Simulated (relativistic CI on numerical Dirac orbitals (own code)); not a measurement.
# Ir⁺: one ion under different settings

Aim: see what numerical and physical settings do to the SCF, the total energy and the lowest levels of Ir⁺.

Program: relativistic CI on numerical Dirac orbitals (own code) version 3. Level of theory: Dirac-Coulomb-Breit CI, KLI orbitals optimised for each configuration, model QED (radiative potential, 1s self-energy scaled to tabulated hydrogen-like ionisation energies), numerical settings as typed. These are calculated values, not measurements, unless marked.

**1. What is computed**

- ion: Ir⁺ (Ir II)
- nuclear charge: 77
- electrons: 76
- isotope: A = 193

**2. Usual settings**

Input settings:

```ini
atom Ir  Z=77  charge=1  electrons=76
nucleus A=193  rms_radius_fm=5.4032
hamiltonian dirac-coulomb  breit=on  qed=on  c_scale=1
orbitals kli  potential=per-configuration
slater_scale 1
correlation none
mixing on
grid step=0.0125 r_max=129.7
scf mixing=0.4 start=green max_iterations=150 tolerance=2e-08 node_fill=0.05
configurations
  [Xe] 4f14 5d7 6s
  [Xe] 4f14 5d8
  [Xe] 4f14 5d6 6s2
end
```

The run is started by

```sh
$ python run_levels.py task.json out
```

The settings of every run stand in task.json; they run in order.

The program writes no log. Results of the run, from its result record (rounded, main fields):

```text
{
  "status": "converged",
  "levels [i, E_cm, J2, conf, term, w_term, w_jj]": [
    [0, 0, 10, "5d7 6s", "5F", 0.9277, 0.7286],
    [1, 4524.3104, 8, "5d8", "3F", 0.7618, 0.7091],
    [2, 4779.2824, 8, "5d7 6s", "5F", 0.7737, 0.5274],
    [3, 5061.4125, 4, "5d8", "3P", 0.3097, 0.4409],
    [4, 7955.313, 6, "5d7 6s", "5F", 0.9075, 0.5063],
    [5, 9623.4949, 4, "5d7 6s", "5F", 0.7677, 0.3084],
    [6, 10194.933, 2, "5d7 6s", "5F", 0.5095, 0.3303],
    [7, 11026.65, 6, "5d8", "3F", 0.871, 0.871],
    [8, 12248.333, 2, "5d7 6s", "5F", 0.3593, 0.4624],
    [9, 12462.123, 4, "5d8", "3F", 0.4064, 0.4509],
    [10, 13191.261, 0, "5d8", "3P", 0.5193, 0.3564],
    [11, 15238.581, 8, "5d7 6s", "3F", 0.4707, 0.5857],
    [12, 15585.89, 6, "5d7 6s", "5P", 0.8855, 0.5207],
    [13, 18085.316, 4, "5d7 6s", "5P", 0.3577, 0.4385],
    "... 16 more rows left out ..."
  ],
  "total_energy [Ha]": -17813.295012,
  "n_levels_all": 81,
  "overlap": 1.47453e-11,
  "scf_iterations": [12, 12, 12],
  "orbital_energies [Ha]": {"1s": -2789.99, "2s": -487.874, "2p1/2": -467.322, "2p3/2": -407.667, "3s": -114.39, "3p1/2": -105.186, "3p3/2": -92.1217, "3d3/2": -76.7662, "3d5/2": -73.9449, "4s": -24.8134, "4p1/2": -20.9235, "4p3/2": -17.8452, "4d3/2": -11.468, "4d5/2": -10.8963, "4f5/2": -2.78285, "4f7/2": -2.6688, "5s": -3.97468, "5p1/2": -2.75894, "5p3/2": -2.26772, "5d3/2": -0.685264, "5d5/2": -0.639669, "6s": -0.589461},
  "configurations [conf, odd, states, E_av_Ha, breit_Ha, qed_Ha]": [
    ["5d7 6s", 0, 240, -17846.42524, 19.77, 13.49],
    ["5d8", 0, 45, -17846.46464, 19.77, 13.49],
    ["5d6 6s2", 0, 210, -17846.3177, 19.77, 13.49]
  ],
  "scf_steps of the first configuration [iteration, E_Ha, residual, outer_eigenvalue_Ha]": [
    [1, -17816.08874, 3.11, -1.126],
    [2, -17844.9786, 0.656, -0.6705],
    [3, -17846.17362, 0.276, -0.5929],
    [4, -17846.41131, 0.122, -0.6081],
    [5, -17846.42566, 0.0118, -0.5932],
    [6, -17846.42553, 0.00266, -0.5904],
    [7, -17846.42551, 0.00202, -0.5899],
    [8, -17846.42512, 0.000941, -0.5893],
    [9, -17846.42526, 0.000166, -0.5895],
    [10, -17846.42524, 1.3e-06, -0.5895],
    [11, -17846.42524, 3.15e-07, -0.5895],
    [12, -17846.42524, 7.68e-09, -0.5895]
  ]
}
```

Run time: 0.58 s. Hardware: 1 thread, shared host.

**3. Potential mixing 0.9, Breit term off**

Input settings:

```ini
atom Ir  Z=77  charge=1  electrons=76
nucleus A=193  rms_radius_fm=5.4032
hamiltonian dirac-coulomb  breit=off  qed=on  c_scale=1
orbitals kli  potential=per-configuration
slater_scale 1
correlation none
mixing on
grid step=0.0125 r_max=129.7
scf mixing=0.9 start=green max_iterations=150 tolerance=2e-08 node_fill=0.05
configurations
  [Xe] 4f14 5d7 6s
  [Xe] 4f14 5d8
  [Xe] 4f14 5d6 6s2
end
```

Main fields:

```text
{
  "status": "converged",
  "levels [i, E_cm, J2, conf, term, w_term]": [
    [0, 0, 10, "5d7 6s", "5F", 0.9245],
    [1, 4722.9787, 8, "5d8", "3F", 0.6854],
    [2, 4910.828, 8, "5d7 6s", "5F", 0.6867],
    [3, 5109.4292, 4, "5d7 6s", "3P", 0.3091],
    [4, 8164.303, 6, "5d7 6s", "5F", 0.9033],
    [5, 9844.508, 4, "5d7 6s", "5F", 0.7585],
    [6, 10374.315, 2, "5d7 6s", "5F", 0.4926],
    [7, 11432.846, 6, "5d8", "3F", 0.8679],
    "... 22 more rows left out ..."
  ],
  "total_energy [Ha]": -17833.064639,
  "n_levels_all": 81,
  "overlap": 1.47467e-11,
  "scf_iterations": [18, 17, 16],
  "orbital_energies [Ha]": {"1s": -2789.99, "2s": -487.874, "2p1/2": -467.322, "2p3/2": -407.667, "3s": -114.39, "3p1/2": -105.186, "3p3/2": -92.1217, "3d3/2": -76.7662, "3d5/2": -73.9449, "4s": -24.8134, "4p1/2": -20.9235, "4p3/2": -17.8452, "4d3/2": -11.468, "4d5/2": -10.8963, "4f5/2": -2.78285, "4f7/2": -2.6688, "5s": -3.97468, "5p1/2": -2.75894, "5p3/2": -2.26772, "5d3/2": -0.685264, "5d5/2": -0.639669, "6s": -0.589461},
  "configurations [conf, odd, states, E_av_Ha, breit_Ha, qed_Ha]": [
    ["5d7 6s", 0, 240, -17846.42524, 0, 13.49],
    ["5d8", 0, 45, -17846.46464, 0, 13.49],
    ["5d6 6s2", 0, 210, -17846.3177, 0, 13.49]
  ],
  "scf_steps of the first configuration [iteration, E_Ha, residual, outer_eigenvalue_Ha]": [
    [1, -17816.08874, 3.11, -1.126],
    [2, -17556.87972, 9.22, -0.408],
    [3, -17844.99546, 0.726, -1.493],
    [4, -17844.79341, 1.12, -1.18],
    [5, -17845.79085, 0.755, -1.047],
    [6, -17846.20384, 0.473, -0.8506],
    [7, -17846.41209, 0.0651, -0.5637],
    [8, -17846.38075, 0.144, -0.5319],
    [9, -17846.42732, 0.0463, -0.6105],
    [10, -17846.42635, 0.0118, -0.5944],
    [11, -17846.42489, 0.00357, -0.5877],
    [12, -17846.42504, 0.00215, -0.5884],
    [13, -17846.42515, 0.000962, -0.5889],
    [14, -17846.42523, 0.000124, -0.5894],
    [15, -17846.42524, 1.13e-05, -0.5895],
    [16, -17846.42524, 2.92e-08, -0.5895],
    [17, -17846.42524, 2.06e-08, -0.5895],
    [18, -17846.42524, 3.82e-10, -0.5895]
  ]
}
```

Run time: 0.68 s. Hardware: 1 thread, shared host.

**4. End of the grid 194.55**

Input settings:

```ini
atom Ir  Z=77  charge=1  electrons=76
nucleus A=193  rms_radius_fm=5.4032
hamiltonian dirac-coulomb  breit=on  qed=on  c_scale=1
orbitals kli  potential=per-configuration
slater_scale 1
correlation none
mixing on
grid step=0.0125 r_max=194.55
scf mixing=0.4 start=green max_iterations=150 tolerance=2e-08 node_fill=0.05
configurations
  [Xe] 4f14 5d7 6s
  [Xe] 4f14 5d8
  [Xe] 4f14 5d6 6s2
end
```

Main fields:

```text
{
  "status": "converged",
  "levels [i, E_cm, J2, conf, term, w_term]": [
    [0, 0, 10, "5d7 6s", "5F", 0.9277],
    [1, 4524.3104, 8, "5d8", "3F", 0.7618],
    [2, 4779.2824, 8, "5d7 6s", "5F", 0.7737],
    [3, 5061.4126, 4, "5d8", "3P", 0.3097],
    [4, 7955.313, 6, "5d7 6s", "5F", 0.9075],
    [5, 9623.4949, 4, "5d7 6s", "5F", 0.7677],
    [6, 10194.933, 2, "5d7 6s", "5F", 0.5095],
    [7, 11026.65, 6, "5d8", "3F", 0.871],
    "... 22 more rows left out ..."
  ],
  "total_energy [Ha]": -17813.295012,
  "n_levels_all": 81,
  "overlap": 1.47459e-11,
  "scf_iterations": [12, 12, 12],
  "orbital_energies [Ha]": {"1s": -2789.99, "2s": -487.874, "2p1/2": -467.322, "2p3/2": -407.667, "3s": -114.39, "3p1/2": -105.186, "3p3/2": -92.1217, "3d3/2": -76.7662, "3d5/2": -73.9449, "4s": -24.8134, "4p1/2": -20.9235, "4p3/2": -17.8452, "4d3/2": -11.468, "4d5/2": -10.8963, "4f5/2": -2.78285, "4f7/2": -2.6688, "5s": -3.97468, "5p1/2": -2.75894, "5p3/2": -2.26772, "5d3/2": -0.685264, "5d5/2": -0.639669, "6s": -0.589461},
  "configurations [conf, odd, states, E_av_Ha, breit_Ha, qed_Ha]": [
    ["5d7 6s", 0, 240, -17846.42524, 19.77, 13.49],
    ["5d8", 0, 45, -17846.46464, 19.77, 13.49],
    ["5d6 6s2", 0, 210, -17846.3177, 19.77, 13.49]
  ],
  "scf_steps of the first configuration [iteration, E_Ha, residual, outer_eigenvalue_Ha]": [
    [1, -17816.08874, 3.11, -1.126],
    [2, -17844.9786, 0.656, -0.6705],
    [3, -17846.17362, 0.276, -0.5929],
    [4, -17846.41131, 0.122, -0.6081],
    [5, -17846.42566, 0.0118, -0.5932],
    [6, -17846.42553, 0.00266, -0.5904],
    [7, -17846.42551, 0.00202, -0.5899],
    [8, -17846.42512, 0.000941, -0.5893],
    [9, -17846.42526, 0.000166, -0.5895],
    [10, -17846.42524, 1.3e-06, -0.5895],
    [11, -17846.42524, 3.15e-07, -0.5895],
    [12, -17846.42524, 7.68e-09, -0.5895]
  ]
}
```

Run time: 0.55 s. Hardware: 1 thread, shared host.

**5. QED terms off, node fill 0**

Input settings:

```ini
atom Ir  Z=77  charge=1  electrons=76
nucleus A=193  rms_radius_fm=5.4032
hamiltonian dirac-coulomb  breit=on  qed=off  c_scale=1
orbitals kli  potential=per-configuration
slater_scale 1
correlation none
mixing on
grid step=0.0125 r_max=129.7
scf mixing=0.4 start=green max_iterations=150 tolerance=2e-08 node_fill=0
configurations
  [Xe] 4f14 5d7 6s
  [Xe] 4f14 5d8
  [Xe] 4f14 5d6 6s2
end
```

Main fields:

```text
{
  "status": "converged",
  "levels [i, E_cm, J2, conf, term, w_term]": [
    [0, 0, 10, "5d7 6s", "5F", 0.9302],
    [1, 4602.8583, 8, "5d7 6s", "5F", 0.7763],
    [2, 4848.6902, 8, "5d8", "3F", 0.7196],
    [3, 5236.7759, 4, "5d7 6s", "3P", 0.3114],
    [4, 7805.2948, 6, "5d7 6s", "5F", 0.9149],
    [5, 9499.286, 4, "5d7 6s", "5F", 0.7934],
    [6, 10119.672, 2, "5d7 6s", "5F", 0.5606],
    [7, 11098.76, 6, "5d8", "3F", 0.8719],
    "... 22 more rows left out ..."
  ],
  "total_energy [Ha]": -17826.78119,
  "n_levels_all": 81,
  "overlap": 1.50522e-11,
  "scf_iterations": [14, 12, 12],
  "orbital_energies [Ha]": {"1s": -2790.6, "2s": -488.166, "2p1/2": -467.649, "2p3/2": -407.965, "3s": -114.509, "3p1/2": -105.315, "3p3/2": -92.2393, "3d3/2": -76.8968, "3d5/2": -74.071, "4s": -24.849, "4p1/2": -20.9613, "4p3/2": -17.8799, "4d3/2": -11.5038, "4d5/2": -10.931, "4f5/2": -2.81212, "4f7/2": -2.69749, "5s": -3.98708, "5p1/2": -2.77006, "5p3/2": -2.2767, "5d3/2": -0.690891, "5d5/2": -0.6449, "6s": -0.591546},
  "configurations [conf, odd, states, E_av_Ha, breit_Ha, qed_Ha]": [
    ["5d7 6s", 0, 240, -17846.42843, 19.78, 0],
    ["5d8", 0, 45, -17846.46762, 19.78, 0],
    ["5d6 6s2", 0, 210, -17846.32099, 19.78, 0]
  ],
  "scf_steps of the first configuration [iteration, E_Ha, residual, outer_eigenvalue_Ha]": [
    [1, -17816.08874, 3.08, -1.126],
    [2, -17844.89692, 0.65, -0.6727],
    [3, -17846.17963, 0.273, -0.5948],
    [4, -17846.39737, 0.121, -0.6101],
    [5, -17846.42842, 0.0114, -0.5952],
    [6, -17846.42847, 0.00257, -0.5925],
    [7, -17846.42847, 0.00191, -0.592],
    [8, -17846.42841, 0.00074, -0.5914],
    [9, -17846.42843, 9.54e-05, -0.5915],
    [10, -17846.42843, 4.11e-06, -0.5916],
    [11, -17846.42843, 3.61e-07, -0.5916],
    [12, -17846.42843, 1.34e-07, -0.5916],
    [13, -17846.42843, 2.66e-08, -0.5916],
    [14, -17846.42843, 1.58e-08, -0.5916]
  ]
}
```

It took 0.52 s on 1 thread, shared host.

**6. Start potential bare**

Input settings:

```ini
atom Ir  Z=77  charge=1  electrons=76
nucleus A=193  rms_radius_fm=5.4032
hamiltonian dirac-coulomb  breit=on  qed=on  c_scale=1
orbitals kli  potential=per-configuration
slater_scale 1
correlation none
mixing on
grid step=0.0125 r_max=129.7
scf mixing=0.4 start=bare max_iterations=150 tolerance=2e-08 node_fill=0.05
configurations
  [Xe] 4f14 5d7 6s
  [Xe] 4f14 5d8
  [Xe] 4f14 5d6 6s2
end
```

Main fields:

```text
{
  "status": "converged",
  "levels [i, E_cm, J2, conf, term, w_term]": [
    [0, 0, 10, "5d7 6s", "5F", 0.9277],
    [1, 4524.3103, 8, "5d8", "3F", 0.7618],
    [2, 4779.2824, 8, "5d7 6s", "5F", 0.7737],
    [3, 5061.4125, 4, "5d8", "3P", 0.3097],
    [4, 7955.313, 6, "5d7 6s", "5F", 0.9075],
    [5, 9623.4949, 4, "5d7 6s", "5F", 0.7677],
    [6, 10194.933, 2, "5d7 6s", "5F", 0.5095],
    [7, 11026.65, 6, "5d8", "3F", 0.871],
    "... 22 more rows left out ..."
  ],
  "total_energy [Ha]": -17813.295012,
  "n_levels_all": 81,
  "overlap": 1.47488e-11,
  "scf_iterations": [27, 21, 22],
  "orbital_energies [Ha]": {"1s": -2789.99, "2s": -487.874, "2p1/2": -467.322, "2p3/2": -407.667, "3s": -114.39, "3p1/2": -105.186, "3p3/2": -92.1217, "3d3/2": -76.7662, "3d5/2": -73.9449, "4s": -24.8134, "4p1/2": -20.9235, "4p3/2": -17.8452, "4d3/2": -11.468, "4d5/2": -10.8963, "4f5/2": -2.78285, "4f7/2": -2.6688, "5s": -3.97468, "5p1/2": -2.75894, "5p3/2": -2.26772, "5d3/2": -0.685264, "5d5/2": -0.639669, "6s": -0.589461},
  "configurations [conf, odd, states, E_av_Ha, breit_Ha, qed_Ha]": [
    ["5d7 6s", 0, 240, -17846.42524, 19.77, 13.49],
    ["5d8", 0, 45, -17846.46464, 19.77, 13.49],
    ["5d6 6s2", 0, 210, -17846.3177, 19.77, 13.49]
  ],
  "scf_steps of the first configuration [iteration, E_Ha, residual, outer_eigenvalue_Ha]": [
    [1, -15562.94679, 19.4, -86.69],
    [2, -17160.12245, 12.2, -39.55],
    [3, -17140.25265, 14, -1.201],
    [4, -17363.724, 10.8, -1.622],
    [5, -17440.68784, 9.44, -1.409],
    [6, -17776.98712, 4.75, -0.4008],
    [7, -17831.25059, 2.54, -0.4026],
    [8, -17841.10396, 1.61, -0.4994],
    [9, -17844.99072, 0.617, -0.6242],
    [10, -17844.39778, 0.788, -0.6316],
    ["...", "...", "...", "..."],
    [18, -17846.4232, 0.0097, -0.5908],
    [19, -17846.42515, 0.000252, -0.5897],
    [20, -17846.42523, 0.000136, -0.5896],
    [21, -17846.42524, 4.17e-05, -0.5895],
    [22, -17846.42524, 1.3e-05, -0.5895],
    [23, -17846.42524, 3.07e-06, -0.5895],
    [24, -17846.42524, 4.97e-07, -0.5895],
    [25, -17846.42524, 2.47e-07, -0.5895],
    [26, -17846.42524, 7.85e-08, -0.5895],
    [27, -17846.42524, 6.2e-09, -0.5895]
  ]
}
```

Wall time 0.9 s (1 thread, shared host).

**7. Tolerance 0.3**

Settings: those of step 6 with these lines changed.

```diff
@@ -8,3 +8,3 @@
 grid step=0.0125 r_max=129.7
-scf mixing=0.4 start=bare max_iterations=150 tolerance=2e-08 node_fill=0.05
+scf mixing=0.4 start=green max_iterations=86 tolerance=0.3 node_fill=0.05
 configurations
```

Main fields:

```text
{
  "status": "converged",
  "levels [i, E_cm, J2, conf, term, w_term]": [
    [0, 0, 10, "5d7 6s", "5F", 0.9171],
    [1, 4682.5307, 4, "5d7 6s", "3P", 0.3164],
    [2, 4937.559, 8, "5d8", "3F", 0.7881],
    [3, 5095.8718, 8, "5d7 6s", "5F", 0.8053],
    [4, 8481.6916, 6, "5d7 6s", "5F", 0.8879],
    [5, 10124.773, 4, "5d7 6s", "5F", 0.719],
    [6, 10393.705, 2, "5d7 6s", "5F", 0.3839],
    [7, 11929.804, 6, "5d8", "3F", 0.8461],
    "... 22 more rows left out ..."
  ],
  "total_energy [Ha]": -17812.82695,
  "n_levels_all": 81,
  "overlap": 1.22923e-11,
  "scf_iterations": [3, 3, 3],
  "orbital_energies [Ha]": {"1s": -2804.1, "2s": -491.109, "2p1/2": -471.91, "2p3/2": -411.23, "3s": -114.537, "3p1/2": -105.53, "3p3/2": -92.299, "3d3/2": -76.7609, "3d5/2": -73.8832, "4s": -24.7899, "4p1/2": -20.9392, "4p3/2": -17.8437, "4d3/2": -11.4158, "4d5/2": -10.8399, "4f5/2": -2.63466, "4f7/2": -2.52415, "5s": -3.94803, "5p1/2": -2.73588, "5p3/2": -2.23823, "5d3/2": -0.658234, "5d5/2": -0.613754, "6s": -0.592857},
  "configurations [conf, odd, states, E_av_Ha, breit_Ha, qed_Ha]": [
    ["5d7 6s", 0, 240, -17846.17362, 19.94, 13.54],
    ["5d8", 0, 45, -17846.20965, 19.93, 13.54],
    ["5d6 6s2", 0, 210, -17846.07374, 19.93, 13.54]
  ],
  "scf_steps of the first configuration [iteration, E_Ha, residual, outer_eigenvalue_Ha]": [
    [1, -17816.08874, 3.11, -1.126],
    [2, -17844.9786, 0.656, -0.6705],
    [3, -17846.17362, 0.276, -0.5929]
  ]
}
```

Wall time 0.36 s (1 thread, shared host).

A bad setting: its result is shown only for the comparison.

**8. Slater scale 0**

Input settings:

```ini
atom Ir  Z=77  charge=1  electrons=76
nucleus A=193  rms_radius_fm=5.4032
hamiltonian dirac-coulomb  breit=on  qed=on  c_scale=1
orbitals kli  potential=per-configuration
slater_scale 0
correlation none
mixing on
grid step=0.0125 r_max=129.7
scf mixing=0.4 start=green max_iterations=97 tolerance=2e-08 node_fill=0.05
configurations
  [Xe] 4f14 5d7 6s
  [Xe] 4f14 5d8
  [Xe] 4f14 5d6 6s2
end
```

Main fields:

```text
{
  "status": "converged",
  "levels [i, E_cm, J2, conf, term, w_term]": [
    [0, 0, 8, "5d8", "3F", 0.8001],
    [1, 7.0095732, 4, "5d8", "1D", 0.4799],
    [2, 16.150582, 0, "5d8", "1S", 0.5998],
    [3, 4975.8431, 10, "5d7 6s", "5F", 0.4802],
    [4, 4976.7221, 8, "5d7 6s", "3F", 0.4002],
    [5, 4987.4075, 4, "5d7 6s", "3P", 0.4968],
    [6, 4987.7591, 2, "5d7 6s", "1P", 0.32],
    [7, 4989.0402, 6, "5d7 6s", "3D", 0.5465],
    "... 22 more rows left out ..."
  ],
  "total_energy [Ha]": -17813.231853,
  "n_levels_all": 81,
  "overlap": 1.47453e-11,
  "scf_iterations": [12, 12, 12],
  "orbital_energies [Ha]": {"1s": -2789.99, "2s": -487.874, "2p1/2": -467.322, "2p3/2": -407.667, "3s": -114.39, "3p1/2": -105.186, "3p3/2": -92.1217, "3d3/2": -76.7662, "3d5/2": -73.9449, "4s": -24.8134, "4p1/2": -20.9235, "4p3/2": -17.8452, "4d3/2": -11.468, "4d5/2": -10.8963, "4f5/2": -2.78285, "4f7/2": -2.6688, "5s": -3.97468, "5p1/2": -2.75894, "5p3/2": -2.26772, "5d3/2": -0.685264, "5d5/2": -0.639669, "6s": -0.589461},
  "configurations [conf, odd, states, E_av_Ha, breit_Ha, qed_Ha]": [
    ["5d7 6s", 0, 240, -17846.42524, 19.77, 13.49],
    ["5d8", 0, 45, -17846.46464, 19.77, 13.49],
    ["5d6 6s2", 0, 210, -17846.3177, 19.77, 13.49]
  ],
  "scf_steps of the first configuration [iteration, E_Ha, residual, outer_eigenvalue_Ha]": [
    [1, -17816.08874, 3.11, -1.126],
    [2, -17844.9786, 0.656, -0.6705],
    [3, -17846.17362, 0.276, -0.5929],
    [4, -17846.41131, 0.122, -0.6081],
    [5, -17846.42566, 0.0118, -0.5932],
    [6, -17846.42553, 0.00266, -0.5904],
    [7, -17846.42551, 0.00202, -0.5899],
    [8, -17846.42512, 0.000941, -0.5893],
    [9, -17846.42526, 0.000166, -0.5895],
    [10, -17846.42524, 1.3e-06, -0.5895],
    [11, -17846.42524, 3.15e-07, -0.5895],
    [12, -17846.42524, 7.68e-09, -0.5895]
  ]
}
```

It took 0.59 s on 1 thread, shared host.

A bad setting: its result is shown only for the comparison.

**9. Comparison**

| setting | total energy less usual (Ha) | largest shift of a level among the lowest eight of both runs, same label and place (cm⁻¹) | SCF iterations | time | lowest level | kind of change |
| --- | --- | --- | --- | --- | --- | --- |
| usual | 0 | 0 | 36 | 0.58 s | 5d7 6s 5F5 | - |
| potential mixing 0.9, Breit term off | -19.8 | 406 | 51 | 0.68 s | 5d7 6s 5F5 | model term |
| end of the grid 194.55 | 0 | 0 | 36 | 0.55 s | 5d7 6s 5F5 | numerical |
| QED terms off, node fill 0 | -13.5 | 150 | 38 | 0.52 s | 5d7 6s 5F5 | model term |
| start potential bare | 0 | 0 | 70 | 0.9 s | 5d7 6s 5F5 | numerical |
| tolerance 0.3 | 0.468 | 903 | 9 | 0.36 s | 5d7 6s 5F5 | unsound |
| Slater scale 0 | 0.0632 | 9500 | 36 | 0.59 s | 5d8 3F4 | unsound |

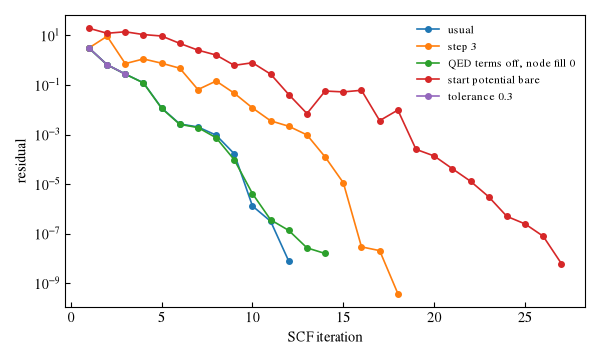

Residual of the first configuration's SCF.

**10. Results**

| quantity | value |
| --- | --- |
| lowest level, usual settings | 5d7 6s 5F5 |
| total energy | -17813.2950 Ha |
| first excitation | 4524.3 cm⁻¹ |

What this shows: The lowest level changes under «Slater scale 0». Among the runs whose levels can be followed, they move most under «Slater scale 0» (unsound), by up to 9500 cm⁻¹. No visible change in the result comes from «end of the grid 194.55» or «start potential bare». «Start potential bare» costs 70 SCF iterations against 36. Only the listed configurations are in the model. Near neutrality, missing correlation can shift configurations against each other by thousands of cm⁻¹.
